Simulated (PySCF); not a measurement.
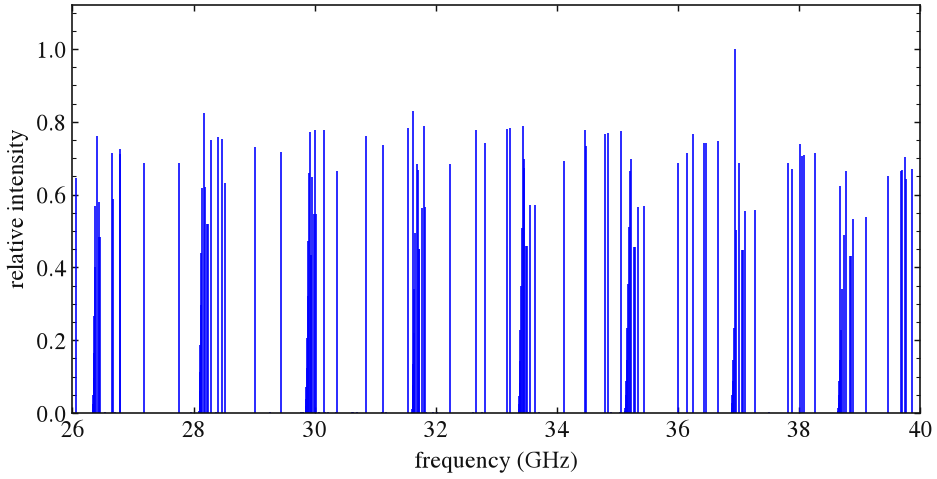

Simulated rotational absorption lines between 26 and 40 GHz at 10 K: rigid rotor with the equilibrium constants and dipole of one optimised conformer (PBE0-D3(BJ)/def2-SVP, PySCF), commonest isotopes; no centrifugal distortion, hyperfine structure, internal rotation or nuclear-spin weights; lines within 1 MHz of each other are summed.

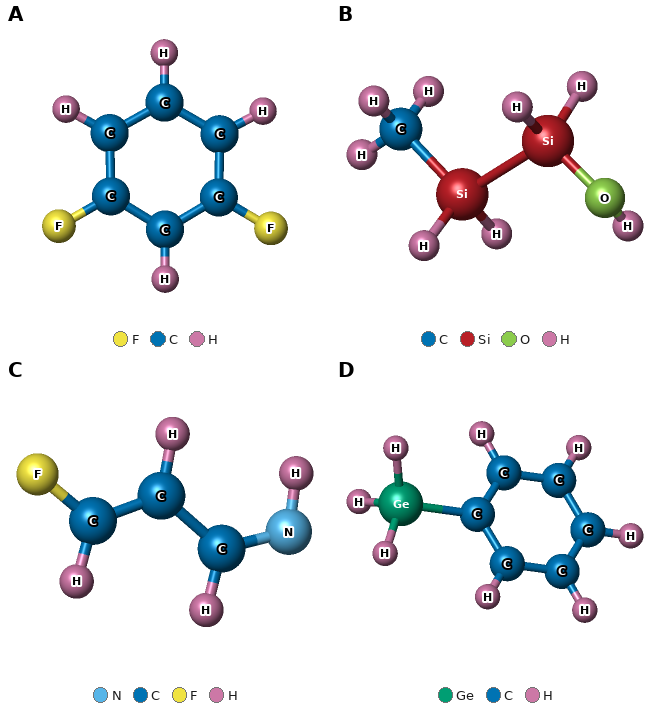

Question: Which molecule gives this spectrum? Choose among the lettered structures.

Answer: Structure D, C₆H₈Ge (phenylgermane), SMILES [GeH3][c]1ccccc1, singlet. Rotational constants A, B, C = 5.332, 0.9445, 0.8104 GHz, |μa|, |μb|, |μc| = 0.75, 0.01, 0.00 D.

Known limits of this run: coarse grid, loose stop and no frequency check, small forces are noise and the end may be a saddle.

Run times: 4 timed runs behind this (PBE0-D3(BJ)/def2-SVP geometry optimisation; inputs of 9 to 15 atoms) took 11 to 47 s of wall time each, on one thread (processor not recorded).
